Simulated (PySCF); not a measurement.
# HCl (hydrogen chloride) at FCI/6-31G

What is the vertical singlet–triplet gap of HCl (hydrogen chloride) at FCI/6-31G? 

The results are computed with PySCF 2.14.0.

12 further runs of the same task are left out: 3 that didn't finish, 9 set aside as unsound or not needed.

## Step 1: Starting point

HCl: 2 atoms, total charge 0, spin state singlet. SMILES: `Cl`. The shape is that of a PBE0-D4/def2-TZVP optimisation.

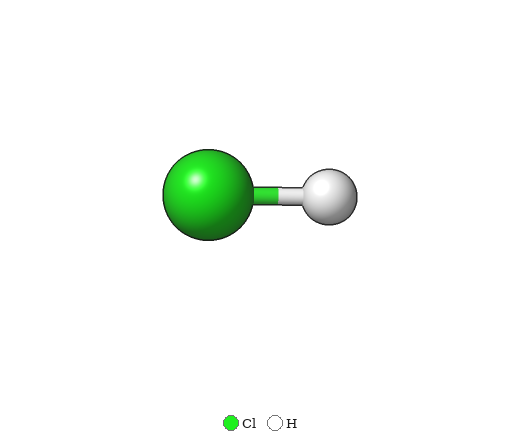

The structure, seen from a chosen angle (chlorine green, hydrogen white).

## Step 2: The energy at FCI/6-31G

calc.py

```python
# Cl
from pyscf import gto, mcscf
from pyscf import fci

molecule = gto.M(
    atom='Cl 0.546000 -0.178500 0.280800; H -0.546000 0.178500 -0.280800',
    max_memory=1860,
    verbose=3,
    basis='6-31g',
    charge=0,
)

mf = molecule.RHF()
mf.conv_tol = 1e-10
mf.kernel()
if not mf.converged:
    mf = mf.newton().run(mf.mo_coeff, mf.mo_occ)

cas = mcscf.CASCI(mf, mf.mo_coeff.shape[-1] - 5, (molecule.nelec[0] - 5, molecule.nelec[1] - 5))  # full CI above the frozen core
cas.fcisolver = fci.direct_spin0.FCI(molecule)  # even spin states alone
cas.kernel()
print('<S^2> = %.4f' % cas.fcisolver.spin_square(cas.ci, cas.ncas, cas.nelecas)[0])
etot = cas.e_tot
print('E(%s) = %.9f' % ('FCI', etot))
```

The run is started by

```
$ OMP_NUM_THREADS=1 python calc.py
```

The program printed:

```text
converged SCF energy = -460.037013951738
CASCI E = -460.095141928689  E(CI) = -18.2805535313038  S^2 = 0.0000000
<S^2> = 0.0000
E(FCI) = -460.095141929
```

It took 1.1 s on 1 thread of Arm Neoverse V1, shared host; peak memory 0.12 GiB.

## Step 3: The triplet at the same level

start.xyz

```xyz
2

Cl     0.546000    -0.178500     0.280800
H     -0.546000     0.178500    -0.280800
```

run.py

```python
from pyscf import gto, scf, mcscf

molecule = gto.M(
    atom='start.xyz',
    max_memory=1860,
    basis='6-31g',
    verbose=3,
    spin=2,
)

mf = scf.ROHF(molecule)
mf.conv_tol = 1e-10
mf.kernel()
if not mf.converged:
    mf = mf.newton().run(mf.mo_coeff, mf.mo_occ)

cas = mcscf.CASCI(mf, mf.mo_coeff.shape[-1] - 5, (molecule.nelec[0] - 5, molecule.nelec[1] - 5))  # full CI above the frozen core
cas.fix_spin_(ss=2.0)
cas.kernel()
energy = cas.e_tot
print('E = %.10f Eh' % energy)
```

The run is started by

```
$ OMP_NUM_THREADS=1 python run.py
```

The program printed:

```text
converged SCF energy = -459.770617431477
CASCI E = -459.808101724249  E(CI) = -17.9939869152147  S^2 = 2.0000000
E = -459.8081017242 Eh
```

Run time: 1.1 s. Hardware: 1 thread of Arm Neoverse V1, shared host; peak memory 0.12 GiB.

## Step 4: Summary of results

At FCI/6-31G, 5 core orbitals frozen:

```
                                            quantity          value
                               singlet: total energy  -460.09514 Eh
       singlet: dipole moment (Hartree–Fock density)         1.87 D
        singlet: HOMO energy (Hartree–Fock orbitals)      -13.04 eV
        singlet: LUMO energy (Hartree–Fock orbitals)        4.33 eV
      singlet: HOMO–LUMO gap (Hartree–Fock orbitals)       17.38 eV
singlet: correlation energy (5 core orbitals frozen)      -58.1 mEh
                               triplet: total energy  -459.80810 Eh
       triplet: dipole moment (Hartree–Fock density)         1.53 D
triplet: correlation energy (5 core orbitals frozen)      -37.5 mEh
    vertical energy of the triplet above the singlet       7.811 eV
```

In words: At this shape the triplet lies 7.81 eV (754 kJ/mol) above the singlet.
